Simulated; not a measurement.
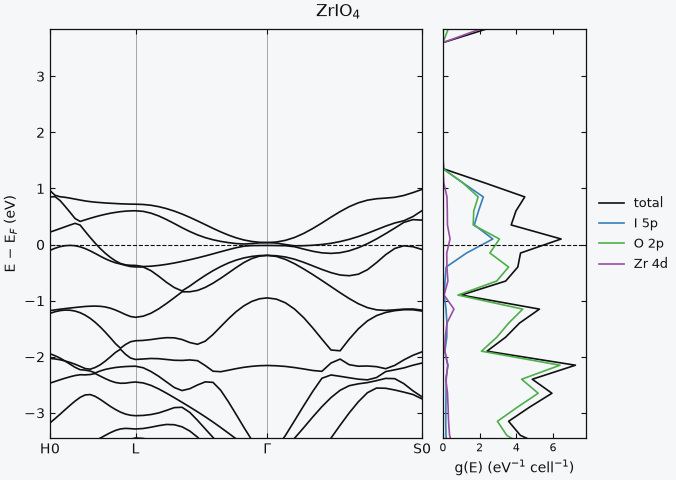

Band structure and density of states. Energies are counted from the Fermi level. The partial curves are projected on Löwdin-orthogonalised atomic shells.

Calculation on ZrIO4, space group R-3m, 6 atoms in the cell, a structure borrowed from another compound.

Computed with an electronic-structure code: DFT with PBE, PAW plane waves, no spin polarisation, 10×10×6 k mesh, 420 eV cutoff, Fermi-Dirac smearing of 0.1 eV.

Does this material conduct, going by its bands?

Answer. A metal: bands cross the Fermi level along this path.

Which levels at H0 lie nearest to the Fermi level?

Answer. At H0 the nearest levels lie 0.10 eV below and 0.22 eV above the Fermi level.

Which states dominate at the Fermi level?

Answer. By projected weight, the states within 0.3 eV of the Fermi level are O 2p (55 %) and I 5p (40 %).

What is the density of states at the Fermi level?

Answer. The density of states at the Fermi level is about 5.3 per eV and cell (mean within 0.25 eV), or 0.89 per atom.

The structure was built from a prototype or by substitution, so it need not be a known phase. The electron count is odd and the run has no spin polarisation, so a magnetic state may lie lower. The atoms aren't at rest in this cell (largest force 2.0 eV/Å), so the relaxed material can differ. The cell is at −8 GPa in this functional.

Run time: the run behind this (6 atoms in its input) took 77 s on one thread (processor not recorded). The program was a development build.
